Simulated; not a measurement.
## Molecular dynamics, with input and output: TiH$_{3}$OF$_{3}$ (part 1 of 3)

The run: molecular dynamics of TiH$_{3}$OF$_{3}$. Method and program: RKS PBE-D4/def2-SVP.

It belongs to a series of runs on one base structure; here: dynamics from the highest image of the converged band.

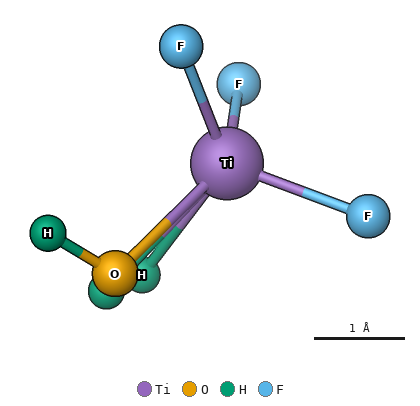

Figure 1. The structure as given in the input (ball-and-stick view, seen at a tilt). Sticks mark near contacts.

**Input**
```yaml
crystal:
  periodic: [false, false, false]
  atoms:
    - { symbol: Ti, position_ang: [0.125826, -0.208592, 0.002018] }
    - { symbol: O, position_ang: [0.395555, -0.07278, 2.015557] }
    - { symbol: H, position_ang: [-0.409535, 0.170046, 2.515949] }
    - { symbol: F, position_ang: [1.547814, 0.538543, -0.662275] }
    - { symbol: F, position_ang: [-1.221797, 0.907178, 0.151832] }
    - { symbol: F, position_ang: [-0.5352, -1.266403, -1.229602] }
    - { symbol: H, position_ang: [0.553617, -1.896308, 0.848801] }
    - { symbol: H, position_ang: [0.476722, -1.247983, 1.650622] }
basis:
  gaussian: { orbitals: def2-SVP }
hamiltonian:
  xc: pbe
  dispersion: d4
md:
  timestep: 0.5
  n_steps: 200
  ensemble: nve
  temperature: 300.0
  initial_velocities: maxwell_boltzmann
  seed: 8065
```

Command:
```bash
dft run input.yaml --threads 2 --pin off --max-ram 3072MiB --backend cpu --events-out ev --progress --plain --runs-dir out
```

**What the program printed**
```
Engine: dft, aarch64-unknown-linux-gnu
Functional definition: PBE
  parameter kappa = 0.804
  parameter beta = 0.06672455060314922
  exchange = pbe_x(kappa = kappa, mu = beta*pi^2/3)
  correlation = pbe_c(beta = beta)
1141 factors; their error is unknown
mean field evaluation 1: about -33330.3653 eV, gradient 7.9e1 eV
mean field evaluation 2: about -32922.7554 eV, gradient 4.4e2 eV
mean field evaluation 4: about -33336.8203 eV, gradient 4.4e1 eV
mean field evaluation 8: about -33340.7859 eV, gradient 6.7e-1 eV
mean field evaluation 16: about -33340.7471 eV, gradient 1.0e-3 eV
mean field -33340.74708038 eV, -1225.2498560340 hartree, gradient 1.0e-5 eV, S^2 0.000000; 0 other end points of the search recorded, 0 dependent functions left out
the calculation of the forces begins
reference -33340.74718155 eV, -1225.2498597520 hartree; 30, 30 occupied and 72, 72 virtual orbitals, 1141 factors
md step     0: t =     0.00 fs  T =   300.0 K  F+E_penalty+E_count = -33340.87607887 eV  E_kin = 0.232668 eV  conserved = -33340.64341087 eV  (32 SCF iters)
these checks for a lower state are left out or cut short: starts, cluster_reference, orbital_swaps, neighbouring_geometries, increment
1141 factors; their error is unknown
mean field -33340.74481558 eV, -1225.2497728039 hartree, gradient 8.8e-6 eV, S^2 0.000000; 0 other end points of the search recorded, 0 dependent functions left out
the calculation of the forces begins
reference -33340.74491667 eV, -1225.2497765190 hartree; 30, 30 occupied and 72, 72 virtual orbitals, 1141 factors
md step     1: t =     0.50 fs  T =   296.8 K  F+E_penalty+E_count = -33340.87358890 eV  E_kin = 0.230215 eV  conserved = -33340.64337411 eV  (33 SCF iters)
[... from here on the SCF iterations and repeated set-up lines of each step are left out, up to the last step ...]
md step     2: t =     1.00 fs  T =   288.1 K  F+E_penalty+E_count = -33340.86676261 eV  E_kin = 0.223477 eV  conserved = -33340.64328584 eV  (34 SCF iters)
md step     3: t =     1.50 fs  T =   275.7 K  F+E_penalty+E_count = -33340.85696766 eV  E_kin = 0.213792 eV  conserved = -33340.64317565 eV  (34 SCF iters)
md step     4: t =     2.00 fs  T =   261.6 K  F+E_penalty+E_count = -33340.84592254 eV  E_kin = 0.202849 eV  conserved = -33340.64307400 eV  (34 SCF iters)
md step     5: t =     2.50 fs  T =   247.8 K  F+E_penalty+E_count = -33340.83522361 eV  E_kin = 0.192222 eV  conserved = -33340.64300125 eV  (34 SCF iters)
md step     6: t =     3.00 fs  T =   236.0 K  F+E_penalty+E_count = -33340.82601396 eV  E_kin = 0.183049 eV  conserved = -33340.64296511 eV  (34 SCF iters)
md step     7: t =     3.50 fs  T =   226.8 K  F+E_penalty+E_count = -33340.81886031 eV  E_kin = 0.175900 eV  conserved = -33340.64295992 eV  (34 SCF iters)
md step     8: t =     4.00 fs  T =   220.3 K  F+E_penalty+E_count = -33340.81385078 eV  E_kin = 0.170882 eV  conserved = -33340.64296851 eV  (34 SCF iters)
md step     9: t =     4.50 fs  T =   216.5 K  F+E_penalty+E_count = -33340.81087165 eV  E_kin = 0.167902 eV  conserved = -33340.64296930 eV  (34 SCF iters)
md step    10: t =     5.00 fs  T =   215.3 K  F+E_penalty+E_count = -33340.80994986 eV  E_kin = 0.167002 eV  conserved = -33340.64294771 eV  (34 SCF iters)
md step    11: t =     5.50 fs  T =   217.4 K  F+E_penalty+E_count = -33340.81147922 eV  E_kin = 0.168570 eV  conserved = -33340.64290949 eV  (35 SCF iters)
md step    12: t =     6.00 fs  T =   223.4 K  F+E_penalty+E_count = -33340.81612976 eV  E_kin = 0.173242 eV  conserved = -33340.64288766 eV  (35 SCF iters)
md step    13: t =     6.50 fs  T =   233.9 K  F+E_penalty+E_count = -33340.82435030 eV  E_kin = 0.181418 eV  conserved = -33340.64293254 eV  (35 SCF iters)
md step    14: t =     7.00 fs  T =   248.3 K  F+E_penalty+E_count = -33340.83562983 eV  E_kin = 0.192546 eV  conserved = -33340.64308369 eV  (34 SCF iters)
md step    15: t =     7.50 fs  T =   263.8 K  F+E_penalty+E_count = -33340.84794922 eV  E_kin = 0.204615 eV  conserved = -33340.64333438 eV  (35 SCF iters)
md step    16: t =     8.00 fs  T =   276.3 K  F+E_penalty+E_count = -33340.85793183 eV  E_kin = 0.214318 eV  conserved = -33340.64361405 eV  (34 SCF iters)
md step    17: t =     8.50 fs  T =   281.3 K  F+E_penalty+E_count = -33340.86195451 eV  E_kin = 0.218158 eV  conserved = -33340.64379684 eV  (34 SCF iters)
md step    18: t =     9.00 fs  T =   276.3 K  F+E_penalty+E_count = -33340.85803282 eV  E_kin = 0.214284 eV  conserved = -33340.64374865 eV  (32 SCF iters)
md step    19: t =     9.50 fs  T =   263.4 K  F+E_penalty+E_count = -33340.84772245 eV  E_kin = 0.204308 eV  conserved = -33340.64341397 eV  (32 SCF iters)
md step    20: t =    10.00 fs  T =   249.9 K  F+E_penalty+E_count = -33340.83673474 eV  E_kin = 0.193824 eV  conserved = -33340.64291079 eV  (34 SCF iters)
md step    21: t =    10.50 fs  T =   245.6 K  F+E_penalty+E_count = -33340.83297445 eV  E_kin = 0.190441 eV  conserved = -33340.64253378 eV  (34 SCF iters)
md step    22: t =    11.00 fs  T =   257.3 K  F+E_penalty+E_count = -33340.84215563 eV  E_kin = 0.199586 eV  conserved = -33340.64256967 eV  (34 SCF iters)
md step    23: t =    11.50 fs  T =   284.5 K  F+E_penalty+E_count = -33340.86369158 eV  E_kin = 0.220641 eV  conserved = -33340.64305066 eV  (33 SCF iters)
md step    24: t =    12.00 fs  T =   318.0 K  F+E_penalty+E_count = -33340.89030964 eV  E_kin = 0.246602 eV  conserved = -33340.64370792 eV  (33 SCF iters)
md step    25: t =    12.50 fs  T =   345.2 K  F+E_penalty+E_count = -33340.91196185 eV  E_kin = 0.267762 eV  conserved = -33340.64420027 eV  (33 SCF iters, 3 dispersion substeps)
md step    26: t =    13.00 fs  T =   356.7 K  F+E_penalty+E_count = -33340.92094578 eV  E_kin = 0.276604 eV  conserved = -33340.64434205 eV  (33 SCF iters, 3 dispersion substeps)
md step    27: t =    13.50 fs  T =   349.0 K  F+E_penalty+E_count = -33340.91482947 eV  E_kin = 0.270683 eV  conserved = -33340.64414605 eV  (33 SCF iters, 3 dispersion substeps)
md step    28: t =    14.00 fs  T =   325.8 K  F+E_penalty+E_count = -33340.89642418 eV  E_kin = 0.252686 eV  conserved = -33340.64373784 eV  (33 SCF iters, 3 dispersion substeps)
md step    29: t =    14.50 fs  T =   294.9 K  F+E_penalty+E_count = -33340.87195918 eV  E_kin = 0.228697 eV  conserved = -33340.64326249 eV  (33 SCF iters, 3 dispersion substeps)
md step    30: t =    15.00 fs  T =   265.6 K  F+E_penalty+E_count = -33340.84884829 eV  E_kin = 0.206010 eV  conserved = -33340.64283788 eV  (33 SCF iters, 3 dispersion substeps)
md step    31: t =    15.50 fs  T =   246.6 K  F+E_penalty+E_count = -33340.83379582 eV  E_kin = 0.191251 eV  conserved = -33340.64254527 eV  (33 SCF iters, 3 dispersion substeps)
md step    32: t =    16.00 fs  T =   243.7 K  F+E_penalty+E_count = -33340.83145569 eV  E_kin = 0.189024 eV  conserved = -33340.64243135 eV  (33 SCF iters, 3 dispersion substeps)
md step    33: t =    16.50 fs  T =   259.3 K  F+E_penalty+E_count = -33340.84364503 eV  E_kin = 0.201130 eV  conserved = -33340.64251541 eV  (32 SCF iters, 3 dispersion substeps)
md step    34: t =    17.00 fs  T =   291.7 K  F+E_penalty+E_count = -33340.86903130 eV  E_kin = 0.226234 eV  conserved = -33340.64279696 eV  (33 SCF iters, 3 dispersion substeps)
md step    35: t =    17.50 fs  T =   335.2 K  F+E_penalty+E_count = -33340.90318998 eV  E_kin = 0.259933 eV  conserved = -33340.64325697 eV  (34 SCF iters, 3 dispersion substeps)
md step    36: t =    18.00 fs  T =   380.6 K  F+E_penalty+E_count = -33340.93903231 eV  E_kin = 0.295194 eV  conserved = -33340.64383848 eV  (34 SCF iters, 3 dispersion substeps)
md step    37: t =    18.50 fs  T =   417.1 K  F+E_penalty+E_count = -33340.96789833 eV  E_kin = 0.323496 eV  conserved = -33340.64440197 eV  (34 SCF iters, 3 dispersion substeps)
md step    38: t =    19.00 fs  T =   434.8 K  F+E_penalty+E_count = -33340.98191362 eV  E_kin = 0.337220 eV  conserved = -33340.64469376 eV  (32 SCF iters, 3 dispersion substeps)
md step    39: t =    19.50 fs  T =   430.0 K  F+E_penalty+E_count = -33340.97790115 eV  E_kin = 0.333480 eV  conserved = -33340.64442076 eV  (34 SCF iters, 3 dispersion substeps)
md step    40: t =    20.00 fs  T =   410.0 K  F+E_penalty+E_count = -33340.96146856 eV  E_kin = 0.317949 eV  conserved = -33340.64351919 eV  (34 SCF iters, 3 dispersion substeps)
md step    41: t =    20.50 fs  T =   393.0 K  F+E_penalty+E_count = -33340.94728275 eV  E_kin = 0.304830 eV  conserved = -33340.64245288 eV  (33 SCF iters, 3 dispersion substeps)
md step    42: t =    21.00 fs  T =   399.3 K  F+E_penalty+E_count = -33340.95169521 eV  E_kin = 0.309652 eV  conserved = -33340.64204309 eV  (33 SCF iters, 3 dispersion substeps)
md step    43: t =    21.50 fs  T =   435.9 K  F+E_penalty+E_count = -33340.98076351 eV  E_kin = 0.338064 eV  conserved = -33340.64269915 eV  (34 SCF iters, 3 dispersion substeps)
md step    44: t =    22.00 fs  T =   490.7 K  F+E_penalty+E_count = -33341.02451161 eV  E_kin = 0.380575 eV  conserved = -33340.64393696 eV  (35 SCF iters, 3 dispersion substeps)
md step    45: t =    22.50 fs  T =   540.3 K  F+E_penalty+E_count = -33341.06390261 eV  E_kin = 0.419012 eV  conserved = -33340.64489073 eV  (35 SCF iters, 3 dispersion substeps)
md step    46: t =    23.00 fs  T =   565.3 K  F+E_penalty+E_count = -33341.08355350 eV  E_kin = 0.438460 eV  conserved = -33340.64509365 eV  (34 SCF iters, 3 dispersion substeps)
md step    47: t =    23.50 fs  T =   560.3 K  F+E_penalty+E_count = -33341.07916104 eV  E_kin = 0.434518 eV  conserved = -33340.64464276 eV  (34 SCF iters, 3 dispersion substeps)
md step    48: t =    24.00 fs  T =   532.2 K  F+E_penalty+E_count = -33341.05665135 eV  E_kin = 0.412757 eV  conserved = -33340.64389431 eV  (34 SCF iters, 3 dispersion substeps)
md step    49: t =    24.50 fs  T =   495.0 K  F+E_penalty+E_count = -33341.02704738 eV  E_kin = 0.383873 eV  conserved = -33340.64317408 eV  (34 SCF iters, 3 dispersion substeps)
md step    50: t =    25.00 fs  T =   462.5 K  F+E_penalty+E_count = -33341.00138402 eV  E_kin = 0.358709 eV  conserved = -33340.64267521 eV  (34 SCF iters, 3 dispersion substeps)
md step    51: t =    25.50 fs  T =   444.9 K  F+E_penalty+E_count = -33340.98750980 eV  E_kin = 0.345045 eV  conserved = -33340.64246458 eV  (33 SCF iters, 3 dispersion substeps)
md step    52: t =    26.00 fs  T =   446.5 K  F+E_penalty+E_count = -33340.98881981 eV  E_kin = 0.346284 eV  conserved = -33340.64253586 eV  (34 SCF iters, 3 dispersion substeps)
md step    53: t =    26.50 fs  T =   465.9 K  F+E_penalty+E_count = -33341.00422436 eV  E_kin = 0.361368 eV  conserved = -33340.64285668 eV  (33 SCF iters, 3 dispersion substeps)
md step    54: t =    27.00 fs  T =   496.8 K  F+E_penalty+E_count = -33341.02865941 eV  E_kin = 0.385272 eV  conserved = -33340.64338759 eV  (33 SCF iters, 3 dispersion substeps)
md step    55: t =    27.50 fs  T =   528.5 K  F+E_penalty+E_count = -33341.05389037 eV  E_kin = 0.409847 eV  conserved = -33340.64404376 eV  (33 SCF iters, 3 dispersion substeps)
md step    56: t =    28.00 fs  T =   548.6 K  F+E_penalty+E_count = -33341.07011178 eV  E_kin = 0.425486 eV  conserved = -33340.64462590 eV  (33 SCF iters, 3 dispersion substeps)
md step    57: t =    28.50 fs  T =   547.3 K  F+E_penalty+E_count = -33341.06927946 eV  E_kin = 0.424491 eV  conserved = -33340.64478833 eV  (31 SCF iters, 3 dispersion substeps)
md step    58: t =    29.00 fs  T =   523.6 K  F+E_penalty+E_count = -33341.05032830 eV  E_kin = 0.406122 eV  conserved = -33340.64420638 eV  (34 SCF iters, 3 dispersion substeps)
md step    59: t =    29.50 fs  T =   490.6 K  F+E_penalty+E_count = -33341.02347931 eV  E_kin = 0.380484 eV  conserved = -33340.64299545 eV  (34 SCF iters, 3 dispersion substeps)
md step    60: t =    30.00 fs  T =   471.5 K  F+E_penalty+E_count = -33341.00764755 eV  E_kin = 0.365669 eV  conserved = -33340.64197813 eV  (33 SCF iters, 3 dispersion substeps)
md step    61: t =    30.50 fs  T =   484.7 K  F+E_penalty+E_count = -33341.01803169 eV  E_kin = 0.375939 eV  conserved = -33340.64209302 eV  (34 SCF iters, 3 dispersion substeps)
md step    62: t =    31.00 fs  T =   528.0 K  F+E_penalty+E_count = -33341.05281724 eV  E_kin = 0.409488 eV  conserved = -33340.64332876 eV  (34 SCF iters, 3 dispersion substeps)
md step    63: t =    31.50 fs  T =   578.7 K  F+E_penalty+E_count = -33341.09350043 eV  E_kin = 0.448818 eV  conserved = -33340.64468239 eV  (34 SCF iters, 3 dispersion substeps)
md step    64: t =    32.00 fs  T =   611.2 K  F+E_penalty+E_count = -33341.11925409 eV  E_kin = 0.474005 eV  conserved = -33340.64524873 eV  (34 SCF iters, 3 dispersion substeps)
md step    65: t =    32.50 fs  T =   613.2 K  F+E_penalty+E_count = -33341.12045628 eV  E_kin = 0.475537 eV  conserved = -33340.64491953 eV  (34 SCF iters, 3 dispersion substeps)
md step    66: t =    33.00 fs  T =   589.1 K  F+E_penalty+E_count = -33341.10103943 eV  E_kin = 0.456902 eV  conserved = -33340.64413702 eV  (34 SCF iters, 3 dispersion substeps)
md step    67: t =    33.50 fs  T =   553.1 K  F+E_penalty+E_count = -33341.07237553 eV  E_kin = 0.428997 eV  conserved = -33340.64337806 eV  (34 SCF iters, 3 dispersion substeps)
md step    68: t =    34.00 fs  T =   519.8 K  F+E_penalty+E_count = -33341.04606216 eV  E_kin = 0.403171 eV  conserved = -33340.64289092 eV  (34 SCF iters, 3 dispersion substeps)
md step    69: t =    34.50 fs  T =   499.1 K  F+E_penalty+E_count = -33341.02982196 eV  E_kin = 0.387114 eV  conserved = -33340.64270790 eV  (34 SCF iters, 3 dispersion substeps)
md step    70: t =    35.00 fs  T =   495.0 K  F+E_penalty+E_count = -33341.02666428 eV  E_kin = 0.383894 eV  conserved = -33340.64277021 eV  (33 SCF iters, 3 dispersion substeps)
md step    71: t =    35.50 fs  T =   506.2 K  F+E_penalty+E_count = -33341.03559578 eV  E_kin = 0.392566 eV  conserved = -33340.64303003 eV  (33 SCF iters, 3 dispersion substeps)
md step    72: t =    36.00 fs  T =   527.2 K  F+E_penalty+E_count = -33341.05237169 eV  E_kin = 0.408902 eV  conserved = -33340.64346986 eV  (33 SCF iters, 3 dispersion substeps)
md step    73: t =    36.50 fs  T =   549.2 K  F+E_penalty+E_count = -33341.06995421 eV  E_kin = 0.425907 eV  conserved = -33340.64404750 eV  (33 SCF iters, 3 dispersion substeps)
md step    74: t =    37.00 fs  T =   560.7 K  F+E_penalty+E_count = -33341.07945740 eV  E_kin = 0.434848 eV  conserved = -33340.64460912 eV  (34 SCF iters, 3 dispersion substeps)
md step    75: t =    37.50 fs  T =   551.8 K  F+E_penalty+E_count = -33341.07279186 eV  E_kin = 0.427947 eV  conserved = -33340.64484467 eV  (34 SCF iters, 3 dispersion substeps)
md step    76: t =    38.00 fs  T =   519.7 K  F+E_penalty+E_count = -33341.04743494 eV  E_kin = 0.403020 eV  conserved = -33340.64441459 eV  (31 SCF iters, 3 dispersion substeps)
md step    77: t =    38.50 fs  T =   474.3 K  F+E_penalty+E_count = -33341.01115481 eV  E_kin = 0.367842 eV  conserved = -33340.64331329 eV  (34 SCF iters, 3 dispersion substeps)
md step    78: t =    39.00 fs  T =   437.3 K  F+E_penalty+E_count = -33340.98135477 eV  E_kin = 0.339172 eV  conserved = -33340.64218232 eV  (34 SCF iters, 3 dispersion substeps)
md step    79: t =    39.50 fs  T =   429.6 K  F+E_penalty+E_count = -33340.97516250 eV  E_kin = 0.333217 eV  conserved = -33340.64194559 eV  (34 SCF iters, 3 dispersion substeps)
md step    80: t =    40.00 fs  T =   455.5 K  F+E_penalty+E_count = -33340.99609202 eV  E_kin = 0.353248 eV  conserved = -33340.64284405 eV  (34 SCF iters, 3 dispersion substeps)
md step    81: t =    40.50 fs  T =   498.4 K  F+E_penalty+E_count = -33341.03066292 eV  E_kin = 0.386539 eV  conserved = -33340.64412396 eV  (33 SCF iters, 3 dispersion substeps)
md step    82: t =    41.00 fs  T =   534.2 K  F+E_penalty+E_count = -33341.05916614 eV  E_kin = 0.414300 eV  conserved = -33340.64486570 eV  (34 SCF iters, 3 dispersion substeps)
md step    83: t =    41.50 fs  T =   547.3 K  F+E_penalty+E_count = -33341.06927676 eV  E_kin = 0.424495 eV  conserved = -33340.64478167 eV  (35 SCF iters, 3 dispersion substeps)
md step    84: t =    42.00 fs  T =   537.4 K  F+E_penalty+E_count = -33341.06098722 eV  E_kin = 0.416810 eV  conserved = -33340.64417696 eV  (35 SCF iters, 3 dispersion substeps)
md step    85: t =    42.50 fs  T =   514.7 K  F+E_penalty+E_count = -33341.04264371 eV  E_kin = 0.399146 eV  conserved = -33340.64349749 eV  (35 SCF iters, 3 dispersion substeps)
md step    86: t =    43.00 fs  T =   491.7 K  F+E_penalty+E_count = -33341.02435016 eV  E_kin = 0.381328 eV  conserved = -33340.64302195 eV  (35 SCF iters, 3 dispersion substeps)
md step    87: t =    43.50 fs  T =   477.9 K  F+E_penalty+E_count = -33341.01349671 eV  E_kin = 0.370676 eV  conserved = -33340.64282117 eV  (35 SCF iters, 3 dispersion substeps)
md step    88: t =    44.00 fs  T =   477.7 K  F+E_penalty+E_count = -33341.01334625 eV  E_kin = 0.370487 eV  conserved = -33340.64285965 eV  (35 SCF iters, 3 dispersion substeps)
md step    89: t =    44.50 fs  T =   490.3 K  F+E_penalty+E_count = -33341.02335251 eV  E_kin = 0.380254 eV  conserved = -33340.64309890 eV  (34 SCF iters, 3 dispersion substeps)
md step    90: t =    45.00 fs  T =   510.9 K  F+E_penalty+E_count = -33341.03972877 eV  E_kin = 0.396205 eV  conserved = -33340.64352391 eV  (34 SCF iters, 3 dispersion substeps)
md step    91: t =    45.50 fs  T =   530.9 K  F+E_penalty+E_count = -33341.05584612 eV  E_kin = 0.411755 eV  conserved = -33340.64409120 eV  (35 SCF iters, 3 dispersion substeps)
md step    92: t =    46.00 fs  T =   539.7 K  F+E_penalty+E_count = -33341.06320078 eV  E_kin = 0.418562 eV  conserved = -33340.64463849 eV  (35 SCF iters, 3 dispersion substeps)
md step    93: t =    46.50 fs  T =   527.8 K  F+E_penalty+E_count = -33341.05419230 eV  E_kin = 0.409352 eV  conserved = -33340.64484058 eV  (35 SCF iters, 3 dispersion substeps)
md step    94: t =    47.00 fs  T =   493.5 K  F+E_penalty+E_count = -33341.02708890 eV  E_kin = 0.382732 eV  conserved = -33340.64435736 eV  (31 SCF iters, 3 dispersion substeps)
md step    95: t =    47.50 fs  T =   448.0 K  F+E_penalty+E_count = -33340.99065553 eV  E_kin = 0.347418 eV  conserved = -33340.64323799 eV  (35 SCF iters, 3 dispersion substeps)
md step    96: t =    48.00 fs  T =   413.1 K  F+E_penalty+E_count = -33340.96257929 eV  E_kin = 0.320356 eV  conserved = -33340.64222369 eV  (35 SCF iters, 3 dispersion substeps)
md step    97: t =    48.50 fs  T =   407.3 K  F+E_penalty+E_count = -33340.95814309 eV  E_kin = 0.315895 eV  conserved = -33340.64224760 eV  (35 SCF iters, 3 dispersion substeps)
md step    98: t =    49.00 fs  T =   430.1 K  F+E_penalty+E_count = -33340.97692587 eV  E_kin = 0.333559 eV  conserved = -33340.64336643 eV  (34 SCF iters, 3 dispersion substeps)
md step    99: t =    49.50 fs  T =   461.1 K  F+E_penalty+E_count = -33341.00220147 eV  E_kin = 0.357601 eV  conserved = -33340.64460056 eV  (34 SCF iters, 3 dispersion substeps)
md step   100: t =    50.00 fs  T =   477.1 K  F+E_penalty+E_count = -33341.01501634 eV  E_kin = 0.370012 eV  conserved = -33340.64500433 eV  (34 SCF iters, 3 dispersion substeps)
md step   101: t =    50.50 fs  T =   469.0 K  F+E_penalty+E_count = -33341.00823190 eV  E_kin = 0.363744 eV  conserved = -33340.64448823 eV  (35 SCF iters, 3 dispersion substeps)
md step   102: t =    51.00 fs  T =   444.7 K  F+E_penalty+E_count = -33340.98852203 eV  E_kin = 0.344906 eV  conserved = -33340.64361646 eV  (35 SCF iters, 3 dispersion substeps)
md step   103: t =    51.50 fs  T =   419.7 K  F+E_penalty+E_count = -33340.96847671 eV  E_kin = 0.325507 eV  conserved = -33340.64296950 eV  (35 SCF iters, 3 dispersion substeps)
md step   104: t =    52.00 fs  T =   406.3 K  F+E_penalty+E_count = -33340.95788325 eV  E_kin = 0.315124 eV  conserved = -33340.64275917 eV  (35 SCF iters, 3 dispersion substeps)
```

The PBE-D4/def2-SVP dynamics run behind this (8 atoms in its input) took 7.3 min of wall time on 2 threads of Arm Neoverse V1, with a peak memory of 0.14 GiB. The host was shared with other jobs. The program was a development build.
